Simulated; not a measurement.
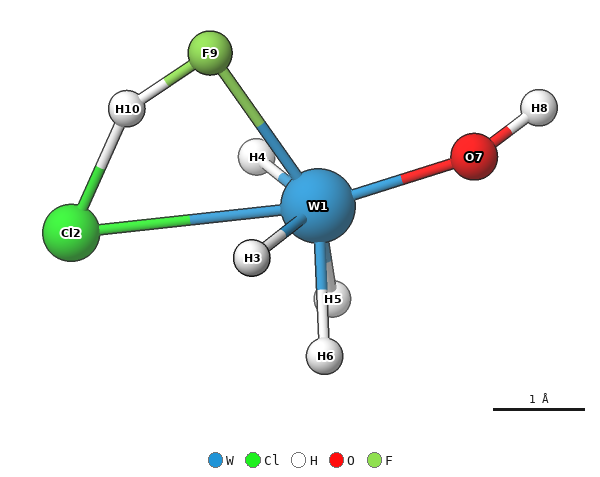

*The starting structure (ball-and-stick view, seen at a tilt; atoms are numbered from 1 in the order of the input). Sticks mark near contacts.*

Bond lengths as drawn: Cl–H 1.60 Å, Cl–W 2.75 Å, F–H 1.14 Å, F–W 2.16 Å, H–O 0.97 Å, H–W 1.68 Å and O–W 1.84 Å.

WH₆ClOF: molecular dynamics (part 1 of 4)

WH₆ClOF, computed with RKS B3LYP/def2-SVP.

It belongs to a series of runs on one base structure; here: dynamics from the highest image of the converged band. Figures and captions count atoms from 1; the log counts them from 0 in places.

### Input file
```yaml
crystal:
  periodic: [false, false, false]
  atoms:
    - { symbol: W, position_ang: [0.221829, 0.165035, -0.171999] }
    - { symbol: Cl, position_ang: [0.076763, 0.411834, 2.562297] }
    - { symbol: H, position_ang: [1.251058, -0.844883, 0.683198] }
    - { symbol: H, position_ang: [-0.793798, 1.391958, 0.368335] }
    - { symbol: H, position_ang: [-1.427237, -0.176488, -0.195928] }
    - { symbol: H, position_ang: [-0.294438, -1.420459, 0.037046] }
    - { symbol: O, position_ang: [0.66915, 0.224904, -1.954857] }
    - { symbol: H, position_ang: [0.549568, 0.748514, -2.760206] }
    - { symbol: F, position_ang: [1.591955, 1.565567, 0.743305] }
    - { symbol: H, position_ang: [1.137351, 1.283319, 1.745608] }
basis:
  gaussian: { orbitals: def2-SVP }
hamiltonian:
  xc: b3lyp
md:
  timestep: 0.5
  n_steps: 200
  ensemble: nve
  temperature: 100.0
  initial_velocities: maxwell_boltzmann
  seed: 11944
```

Machine: 2 threads of Arm Neoverse V1, 24 GiB of memory available, shared host.

Command:
```bash
dft run input.yaml --threads 2 --pin off --max-ram 3072MiB --backend cpu --events-out ev --progress --plain --runs-dir out
```

### The program's output
```
Engine: dft, aarch64-unknown-linux-gnu
Functional definition: B3LYP
  parameter a0 = 0.2
  parameter ax = 0.72
  parameter ac = 0.81
  exchange = (1 - a0 - ax)*slater_x + ax*b88_x + a0*exact_x
  correlation = (1 - ac)*vwn_rpa_c + ac*lyp_c
1133 factors; integrals over basis functions are off by at most 4.0e-4 eV
mean field evaluation 1: about -19198.7591 eV, gradient 5.4e1 eV
mean field evaluation 2: about -19169.5851 eV, gradient 1.4e2 eV
mean field evaluation 4: about -19203.6505 eV, gradient 7.8e0 eV
mean field evaluation 8: about -19203.8068 eV, gradient 7.5e-1 eV
mean field evaluation 16: about -19203.8081 eV, gradient 1.4e-4 eV
mean field -19203.80814544 eV, -705.7269325364 hartree, gradient 3.4e-5 eV, S^2 0.000000; 0 other end points of the search recorded, 0 dependent functions left out
the calculation of the forces begins
reference -19203.80845008 eV, -705.7269437314 hartree; 27, 27 occupied and 81, 81 virtual orbitals, 1133 factors
md step     0: t =     0.00 fs  T =   100.0 K  F+E_penalty+E_count = -19203.80814544 eV  E_kin = 0.103408 eV  conserved = -19203.70473744 eV  (31 SCF iters)
these checks for a lower state are left out or cut short: starts, cluster_reference, orbital_swaps, neighbouring_geometries, increment
1133 factors; integrals over basis functions are off by at most 3.8e-4 eV
mean field -19203.80701998 eV, -705.7268911763 hartree, gradient 1.1e-5 eV, S^2 0.000000; 0 other end points of the search recorded, 0 dependent functions left out
the calculation of the forces begins
reference -19203.80732452 eV, -705.7269023678 hartree; 27, 27 occupied and 81, 81 virtual orbitals, 1133 factors
md step     1: t =     0.50 fs  T =    98.9 K  F+E_penalty+E_count = -19203.80701998 eV  E_kin = 0.102290 eV  conserved = -19203.70473048 eV  (35 SCF iters)
[... from here on the SCF iterations and repeated set-up lines of each step are left out, up to the last step ...]
md step     2: t =     1.00 fs  T =    95.7 K  F+E_penalty+E_count = -19203.80362944 eV  E_kin = 0.098917 eV  conserved = -19203.70471233 eV  (35 SCF iters)
md step     3: t =     1.50 fs  T =    90.5 K  F+E_penalty+E_count = -19203.79825662 eV  E_kin = 0.093572 eV  conserved = -19203.70468511 eV  (35 SCF iters)
md step     4: t =     2.00 fs  T =    83.8 K  F+E_penalty+E_count = -19203.79132874 eV  E_kin = 0.086677 eV  conserved = -19203.70465221 eV  (35 SCF iters)
md step     5: t =     2.50 fs  T =    76.2 K  F+E_penalty+E_count = -19203.78336867 eV  E_kin = 0.078753 eV  conserved = -19203.70461615 eV  (35 SCF iters)
md step     6: t =     3.00 fs  T =    68.0 K  F+E_penalty+E_count = -19203.77494356 eV  E_kin = 0.070363 eV  conserved = -19203.70458095 eV  (36 SCF iters)
md step     7: t =     3.50 fs  T =    60.0 K  F+E_penalty+E_count = -19203.76660862 eV  E_kin = 0.062059 eV  conserved = -19203.70454949 eV  (36 SCF iters)
md step     8: t =     4.00 fs  T =    52.5 K  F+E_penalty+E_count = -19203.75886090 eV  E_kin = 0.054337 eV  conserved = -19203.70452401 eV  (36 SCF iters)
md step     9: t =     4.50 fs  T =    46.0 K  F+E_penalty+E_count = -19203.75210349 eV  E_kin = 0.047598 eV  conserved = -19203.70450590 eV  (36 SCF iters)
md step    10: t =     5.00 fs  T =    40.7 K  F+E_penalty+E_count = -19203.74662338 eV  E_kin = 0.042128 eV  conserved = -19203.70449560 eV  (36 SCF iters)
md step    11: t =     5.50 fs  T =    36.8 K  F+E_penalty+E_count = -19203.74258332 eV  E_kin = 0.038090 eV  conserved = -19203.70449292 eV  (36 SCF iters)
md step    12: t =     6.00 fs  T =    34.4 K  F+E_penalty+E_count = -19203.74002614 eV  E_kin = 0.035529 eV  conserved = -19203.70449691 eV  (35 SCF iters)
md step    13: t =     6.50 fs  T =    33.3 K  F+E_penalty+E_count = -19203.73888993 eV  E_kin = 0.034384 eV  conserved = -19203.70450587 eV  (35 SCF iters)
md step    14: t =     7.00 fs  T =    33.4 K  F+E_penalty+E_count = -19203.73903201 eV  E_kin = 0.034514 eV  conserved = -19203.70451815 eV  (35 SCF iters)
md step    15: t =     7.50 fs  T =    34.5 K  F+E_penalty+E_count = -19203.74025685 eV  E_kin = 0.035725 eV  conserved = -19203.70453187 eV  (35 SCF iters)
md step    16: t =     8.00 fs  T =    36.6 K  F+E_penalty+E_count = -19203.74234505 eV  E_kin = 0.037800 eV  conserved = -19203.70454547 eV  (35 SCF iters)
md step    17: t =     8.50 fs  T =    39.2 K  F+E_penalty+E_count = -19203.74507824 eV  E_kin = 0.040520 eV  conserved = -19203.70455794 eV  (32 SCF iters)
md step    18: t =     9.00 fs  T =    42.2 K  F+E_penalty+E_count = -19203.74825607 eV  E_kin = 0.043687 eV  conserved = -19203.70456880 eV  (35 SCF iters)
md step    19: t =     9.50 fs  T =    45.6 K  F+E_penalty+E_count = -19203.75170352 eV  E_kin = 0.047125 eV  conserved = -19203.70457818 eV  (35 SCF iters)
md step    20: t =    10.00 fs  T =    49.0 K  F+E_penalty+E_count = -19203.75526911 eV  E_kin = 0.050683 eV  conserved = -19203.70458659 eV  (35 SCF iters)
md step    21: t =    10.50 fs  T =    52.4 K  F+E_penalty+E_count = -19203.75881699 eV  E_kin = 0.054222 eV  conserved = -19203.70459462 eV  (35 SCF iters)
md step    22: t =    11.00 fs  T =    55.7 K  F+E_penalty+E_count = -19203.76221725 eV  E_kin = 0.057615 eV  conserved = -19203.70460274 eV  (35 SCF iters)
md step    23: t =    11.50 fs  T =    58.7 K  F+E_penalty+E_count = -19203.76533880 eV  E_kin = 0.060728 eV  conserved = -19203.70461105 eV  (35 SCF iters)
md step    24: t =    12.00 fs  T =    61.3 K  F+E_penalty+E_count = -19203.76804752 eV  E_kin = 0.063428 eV  conserved = -19203.70461928 eV  (35 SCF iters)
md step    25: t =    12.50 fs  T =    63.4 K  F+E_penalty+E_count = -19203.77021056 eV  E_kin = 0.065584 eV  conserved = -19203.70462686 eV  (35 SCF iters)
md step    26: t =    13.00 fs  T =    64.9 K  F+E_penalty+E_count = -19203.77170526 eV  E_kin = 0.067072 eV  conserved = -19203.70463309 eV  (35 SCF iters)
md step    27: t =    13.50 fs  T =    65.6 K  F+E_penalty+E_count = -19203.77243044 eV  E_kin = 0.067793 eV  conserved = -19203.70463719 eV  (35 SCF iters)
md step    28: t =    14.00 fs  T =    65.4 K  F+E_penalty+E_count = -19203.77231798 eV  E_kin = 0.067679 eV  conserved = -19203.70463877 eV  (35 SCF iters)
md step    29: t =    14.50 fs  T =    64.5 K  F+E_penalty+E_count = -19203.77134201 eV  E_kin = 0.066705 eV  conserved = -19203.70463740 eV  (35 SCF iters)
md step    30: t =    15.00 fs  T =    62.8 K  F+E_penalty+E_count = -19203.76952648 eV  E_kin = 0.064894 eV  conserved = -19203.70463240 eV  (35 SCF iters)
md step    31: t =    15.50 fs  T =    60.3 K  F+E_penalty+E_count = -19203.76695226 eV  E_kin = 0.062329 eV  conserved = -19203.70462362 eV  (35 SCF iters)
md step    32: t =    16.00 fs  T =    57.2 K  F+E_penalty+E_count = -19203.76376100 eV  E_kin = 0.059150 eV  conserved = -19203.70461095 eV  (35 SCF iters)
md step    33: t =    16.50 fs  T =    53.7 K  F+E_penalty+E_count = -19203.76015677 eV  E_kin = 0.055562 eV  conserved = -19203.70459466 eV  (35 SCF iters)
md step    34: t =    17.00 fs  T =    50.1 K  F+E_penalty+E_count = -19203.75640110 eV  E_kin = 0.051825 eV  conserved = -19203.70457561 eV  (35 SCF iters)
md step    35: t =    17.50 fs  T =    46.7 K  F+E_penalty+E_count = -19203.75279876 eV  E_kin = 0.048243 eV  conserved = -19203.70455538 eV  (35 SCF iters)
md step    36: t =    18.00 fs  T =    43.6 K  F+E_penalty+E_count = -19203.74967237 eV  E_kin = 0.045136 eV  conserved = -19203.70453617 eV  (32 SCF iters)
md step    37: t =    18.50 fs  T =    41.4 K  F+E_penalty+E_count = -19203.74732709 eV  E_kin = 0.042807 eV  conserved = -19203.70452044 eV  (35 SCF iters)
md step    38: t =    19.00 fs  T =    40.1 K  F+E_penalty+E_count = -19203.74601093 eV  E_kin = 0.041500 eV  conserved = -19203.70451074 eV  (35 SCF iters)
md step    39: t =    19.50 fs  T =    40.0 K  F+E_penalty+E_count = -19203.74587688 eV  E_kin = 0.041368 eV  conserved = -19203.70450873 eV  (36 SCF iters)
md step    40: t =    20.00 fs  T =    41.0 K  F+E_penalty+E_count = -19203.74695644 eV  E_kin = 0.042442 eV  conserved = -19203.70451493 eV  (36 SCF iters)
md step    41: t =    20.50 fs  T =    43.2 K  F+E_penalty+E_count = -19203.74914966 eV  E_kin = 0.044621 eV  conserved = -19203.70452830 eV  (36 SCF iters)
md step    42: t =    21.00 fs  T =    46.1 K  F+E_penalty+E_count = -19203.75223670 eV  E_kin = 0.047689 eV  conserved = -19203.70454803 eV  (35 SCF iters)
md step    43: t =    21.50 fs  T =    49.6 K  F+E_penalty+E_count = -19203.75590250 eV  E_kin = 0.051331 eV  conserved = -19203.70457116 eV  (35 SCF iters)
md step    44: t =    22.00 fs  T =    53.4 K  F+E_penalty+E_count = -19203.75977804 eV  E_kin = 0.055183 eV  conserved = -19203.70459491 eV  (35 SCF iters)
md step    45: t =    22.50 fs  T =    56.9 K  F+E_penalty+E_count = -19203.76348383 eV  E_kin = 0.058867 eV  conserved = -19203.70461660 eV  (35 SCF iters)
md step    46: t =    23.00 fs  T =    60.0 K  F+E_penalty+E_count = -19203.76667166 eV  E_kin = 0.062037 eV  conserved = -19203.70463422 eV  (35 SCF iters)
md step    47: t =    23.50 fs  T =    62.3 K  F+E_penalty+E_count = -19203.76905832 eV  E_kin = 0.064412 eV  conserved = -19203.70464620 eV  (35 SCF iters)
md step    48: t =    24.00 fs  T =    63.6 K  F+E_penalty+E_count = -19203.77045021 eV  E_kin = 0.065799 eV  conserved = -19203.70465165 eV  (35 SCF iters)
md step    49: t =    24.50 fs  T =    63.9 K  F+E_penalty+E_count = -19203.77075771 eV  E_kin = 0.066107 eV  conserved = -19203.70465034 eV  (35 SCF iters)
md step    50: t =    25.00 fs  T =    63.2 K  F+E_penalty+E_count = -19203.76999997 eV  E_kin = 0.065358 eV  conserved = -19203.70464239 eV  (35 SCF iters)
md step    51: t =    25.50 fs  T =    61.6 K  F+E_penalty+E_count = -19203.76830129 eV  E_kin = 0.063673 eV  conserved = -19203.70462871 eV  (35 SCF iters)
md step    52: t =    26.00 fs  T =    59.2 K  F+E_penalty+E_count = -19203.76587765 eV  E_kin = 0.061267 eV  conserved = -19203.70461069 eV  (35 SCF iters)
md step    53: t =    26.50 fs  T =    56.5 K  F+E_penalty+E_count = -19203.76301427 eV  E_kin = 0.058424 eV  conserved = -19203.70459030 eV  (35 SCF iters)
md step    54: t =    27.00 fs  T =    53.6 K  F+E_penalty+E_count = -19203.76003480 eV  E_kin = 0.055465 eV  conserved = -19203.70456963 eV  (36 SCF iters)
md step    55: t =    27.50 fs  T =    51.0 K  F+E_penalty+E_count = -19203.75726596 eV  E_kin = 0.052715 eV  conserved = -19203.70455108 eV  (31 SCF iters)
md step    56: t =    28.00 fs  T =    48.8 K  F+E_penalty+E_count = -19203.75500055 eV  E_kin = 0.050464 eV  conserved = -19203.70453668 eV  (36 SCF iters)
md step    57: t =    28.50 fs  T =    47.3 K  F+E_penalty+E_count = -19203.75346508 eV  E_kin = 0.048937 eV  conserved = -19203.70452782 eV  (36 SCF iters)
md step    58: t =    29.00 fs  T =    46.7 K  F+E_penalty+E_count = -19203.75279639 eV  E_kin = 0.048271 eV  conserved = -19203.70452540 eV  (36 SCF iters)
md step    59: t =    29.50 fs  T =    46.9 K  F+E_penalty+E_count = -19203.75302887 eV  E_kin = 0.048499 eV  conserved = -19203.70452985 eV  (35 SCF iters)
md step    60: t =    30.00 fs  T =    47.9 K  F+E_penalty+E_count = -19203.75409223 eV  E_kin = 0.049552 eV  conserved = -19203.70454052 eV  (35 SCF iters)
md step    61: t =    30.50 fs  T =    49.6 K  F+E_penalty+E_count = -19203.75582005 eV  E_kin = 0.051263 eV  conserved = -19203.70455656 eV  (35 SCF iters)
md step    62: t =    31.00 fs  T =    51.6 K  F+E_penalty+E_count = -19203.75796408 eV  E_kin = 0.053387 eV  conserved = -19203.70457685 eV  (35 SCF iters)
md step    63: t =    31.50 fs  T =    53.8 K  F+E_penalty+E_count = -19203.76021368 eV  E_kin = 0.055614 eV  conserved = -19203.70460004 eV  (35 SCF iters)
md step    64: t =    32.00 fs  T =    55.7 K  F+E_penalty+E_count = -19203.76221943 eV  E_kin = 0.057595 eV  conserved = -19203.70462421 eV  (35 SCF iters)
md step    65: t =    32.50 fs  T =    57.0 K  F+E_penalty+E_count = -19203.76362370 eV  E_kin = 0.058977 eV  conserved = -19203.70464696 eV  (35 SCF iters)
md step    66: t =    33.00 fs  T =    57.5 K  F+E_penalty+E_count = -19203.76409969 eV  E_kin = 0.059435 eV  conserved = -19203.70466512 eV  (35 SCF iters)
md step    67: t =    33.50 fs  T =    56.8 K  F+E_penalty+E_count = -19203.76340142 eV  E_kin = 0.058727 eV  conserved = -19203.70467479 eV  (35 SCF iters)
md step    68: t =    34.00 fs  T =    54.9 K  F+E_penalty+E_count = -19203.76142196 eV  E_kin = 0.056750 eV  conserved = -19203.70467220 eV  (35 SCF iters)
md step    69: t =    34.50 fs  T =    51.8 K  F+E_penalty+E_count = -19203.75825016 eV  E_kin = 0.053596 eV  conserved = -19203.70465464 eV  (35 SCF iters)
md step    70: t =    35.00 fs  T =    48.0 K  F+E_penalty+E_count = -19203.75420842 eV  E_kin = 0.049587 eV  conserved = -19203.70462165 eV  (35 SCF iters)
md step    71: t =    35.50 fs  T =    43.8 K  F+E_penalty+E_count = -19203.74984983 eV  E_kin = 0.045273 eV  conserved = -19203.70457730 eV  (36 SCF iters)
md step    72: t =    36.00 fs  T =    40.0 K  F+E_penalty+E_count = -19203.74589208 eV  E_kin = 0.041362 eV  conserved = -19203.70453005 eV  (36 SCF iters)
md step    73: t =    36.50 fs  T =    37.3 K  F+E_penalty+E_count = -19203.74308575 eV  E_kin = 0.038595 eV  conserved = -19203.70449110 eV  (30 SCF iters)
md step    74: t =    37.00 fs  T =    36.3 K  F+E_penalty+E_count = -19203.74204140 eV  E_kin = 0.037570 eV  conserved = -19203.70447132 eV  (36 SCF iters)
md step    75: t =    37.50 fs  T =    37.3 K  F+E_penalty+E_count = -19203.74306703 eV  E_kin = 0.038590 eV  conserved = -19203.70447659 eV  (35 SCF iters)
md step    76: t =    38.00 fs  T =    40.2 K  F+E_penalty+E_count = -19203.74607916 eV  E_kin = 0.041574 eV  conserved = -19203.70450554 eV  (35 SCF iters)
md step    77: t =    38.50 fs  T =    44.6 K  F+E_penalty+E_count = -19203.75062481 eV  E_kin = 0.046075 eV  conserved = -19203.70454963 eV  (35 SCF iters)
md step    78: t =    39.00 fs  T =    49.7 K  F+E_penalty+E_count = -19203.75600854 eV  E_kin = 0.051412 eV  conserved = -19203.70459685 eV  (35 SCF iters)
md step    79: t =    39.50 fs  T =    55.0 K  F+E_penalty+E_count = -19203.76147317 eV  E_kin = 0.056837 eV  conserved = -19203.70463614 eV  (35 SCF iters)
md step    80: t =    40.00 fs  T =    59.7 K  F+E_penalty+E_count = -19203.76636864 eV  E_kin = 0.061708 eV  conserved = -19203.70466066 eV  (35 SCF iters)
md step    81: t =    40.50 fs  T =    63.4 K  F+E_penalty+E_count = -19203.77025997 eV  E_kin = 0.065591 eV  conserved = -19203.70466877 eV  (35 SCF iters)
md step    82: t =    41.00 fs  T =    66.0 K  F+E_penalty+E_count = -19203.77295893 eV  E_kin = 0.068296 eV  conserved = -19203.70466269 eV  (35 SCF iters)
md step    83: t =    41.50 fs  T =    67.5 K  F+E_penalty+E_count = -19203.77449421 eV  E_kin = 0.069847 eV  conserved = -19203.70464711 eV  (35 SCF iters)
md step    84: t =    42.00 fs  T =    68.1 K  F+E_penalty+E_count = -19203.77504633 eV  E_kin = 0.070419 eV  conserved = -19203.70462689 eV  (35 SCF iters)
md step    85: t =    42.50 fs  T =    68.0 K  F+E_penalty+E_count = -19203.77487538 eV  E_kin = 0.070269 eV  conserved = -19203.70460623 eV  (35 SCF iters)
md step    86: t =    43.00 fs  T =    67.4 K  F+E_penalty+E_count = -19203.77425737 eV  E_kin = 0.069669 eV  conserved = -19203.70458817 eV  (35 SCF iters)
md step    87: t =    43.50 fs  T =    66.6 K  F+E_penalty+E_count = -19203.77343701 eV  E_kin = 0.068862 eV  conserved = -19203.70457487 eV  (35 SCF iters)
md step    88: t =    44.00 fs  T =    65.8 K  F+E_penalty+E_count = -19203.77259567 eV  E_kin = 0.068029 eV  conserved = -19203.70456699 eV  (35 SCF iters)
md step    89: t =    44.50 fs  T =    65.1 K  F+E_penalty+E_count = -19203.77183529 eV  E_kin = 0.067271 eV  conserved = -19203.70456473 eV  (35 SCF iters)
md step    90: t =    45.00 fs  T =    64.4 K  F+E_penalty+E_count = -19203.77117373 eV  E_kin = 0.066606 eV  conserved = -19203.70456769 eV  (35 SCF iters)
md step    91: t =    45.50 fs  T =    63.8 K  F+E_penalty+E_count = -19203.77055163 eV  E_kin = 0.065976 eV  conserved = -19203.70457517 eV  (31 SCF iters)
md step    92: t =    46.00 fs  T =    63.1 K  F+E_penalty+E_count = -19203.76984837 eV  E_kin = 0.065264 eV  conserved = -19203.70458449 eV  (35 SCF iters)
md step    93: t =    46.50 fs  T =    62.2 K  F+E_penalty+E_count = -19203.76891133 eV  E_kin = 0.064317 eV  conserved = -19203.70459403 eV  (35 SCF iters)
md step    94: t =    47.00 fs  T =    60.9 K  F+E_penalty+E_count = -19203.76758630 eV  E_kin = 0.062985 eV  conserved = -19203.70460174 eV  (35 SCF iters)
md step    95: t =    47.50 fs  T =    59.1 K  F+E_penalty+E_count = -19203.76575054 eV  E_kin = 0.061145 eV  conserved = -19203.70460576 eV  (35 SCF iters)
md step    96: t =    48.00 fs  T =    56.8 K  F+E_penalty+E_count = -19203.76334034 eV  E_kin = 0.058735 eV  conserved = -19203.70460499 eV  (35 SCF iters)
md step    97: t =    48.50 fs  T =    53.9 K  F+E_penalty+E_count = -19203.76036755 eV  E_kin = 0.055768 eV  conserved = -19203.70459929 eV  (36 SCF iters)
md step    98: t =    49.00 fs  T =    50.6 K  F+E_penalty+E_count = -19203.75692209 eV  E_kin = 0.052333 eV  conserved = -19203.70458935 eV  (36 SCF iters)
md step    99: t =    49.50 fs  T =    47.0 K  F+E_penalty+E_count = -19203.75316116 eV  E_kin = 0.048585 eV  conserved = -19203.70457654 eV  (36 SCF iters)
md step   100: t =    50.00 fs  T =    43.3 K  F+E_penalty+E_count = -19203.74928768 eV  E_kin = 0.044725 eV  conserved = -19203.70456246 eV  (36 SCF iters)
md step   101: t =    50.50 fs  T =    39.6 K  F+E_penalty+E_count = -19203.74552393 eV  E_kin = 0.040975 eV  conserved = -19203.70454888 eV  (37 SCF iters)
md step   102: t =    51.00 fs  T =    36.3 K  F+E_penalty+E_count = -19203.74208437 eV  E_kin = 0.037547 eV  conserved = -19203.70453732 eV  (37 SCF iters)
md step   103: t =    51.50 fs  T =    33.5 K  F+E_penalty+E_count = -19203.73915205 eV  E_kin = 0.034623 eV  conserved = -19203.70452867 eV  (37 SCF iters)
md step   104: t =    52.00 fs  T =    31.3 K  F+E_penalty+E_count = -19203.73686213 eV  E_kin = 0.032338 eV  conserved = -19203.70452392 eV  (37 SCF iters)
```

Timing: the B3LYP/def2-SVP dynamics run behind this (10 atoms in its input) took 12 min of wall time on 2 threads of Arm Neoverse V1. The machine was shared, and the program was a development build.
